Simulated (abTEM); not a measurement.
# Diffracted beams against thickness: GeSe along [110]

GeSe, cubic, space group Fm3̄m (No. 225), with a = 5.622 Å. A parallel beam of 200 keV electrons enters along [110]; the intensities behind ever thicker crystals come from a multislice simulation (abTEM), averaged over 3 snapshots of vibrating atoms. Each diffracted beam stands for itself alone; its equivalents by symmetry are as strong.

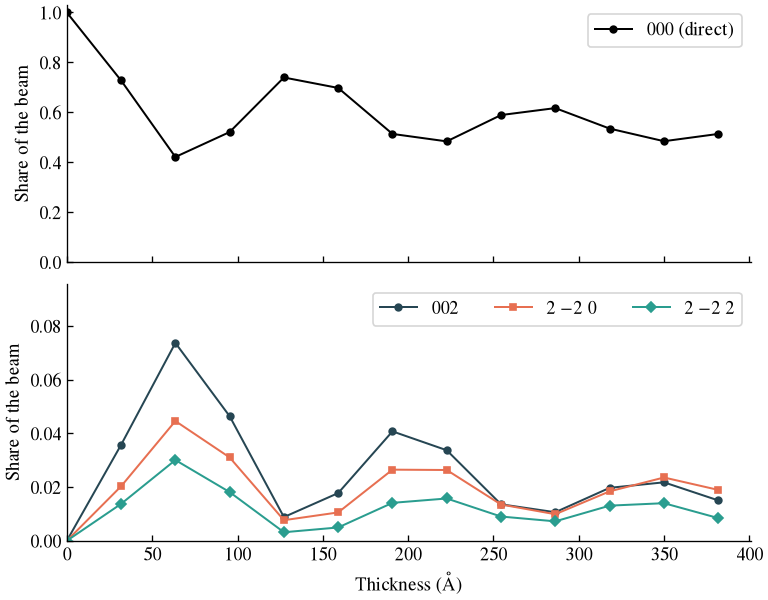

The direct beam falls to 42 % near 64 Å and is back at 74 % near 127 Å. Electrons scatter so strongly that those in the diffracted beams are scattered back again; in thick crystals intensity swings to and fro between the beams. The strongest diffracted beam, 002, reaches 7.4 % at 64 Å. The potential includes the change by bonding. With free atoms instead, the largest difference among the thicknesses shown is on 000 at 286 Å: 61.0 instead of 61.7 %. The run says nothing on whether this crystal structure is the stable one.

Cost of the run (abTEM, diffraction pattern, GeSe): 51 s of wall time on 1 thread of Arm Neoverse V2, shared host.
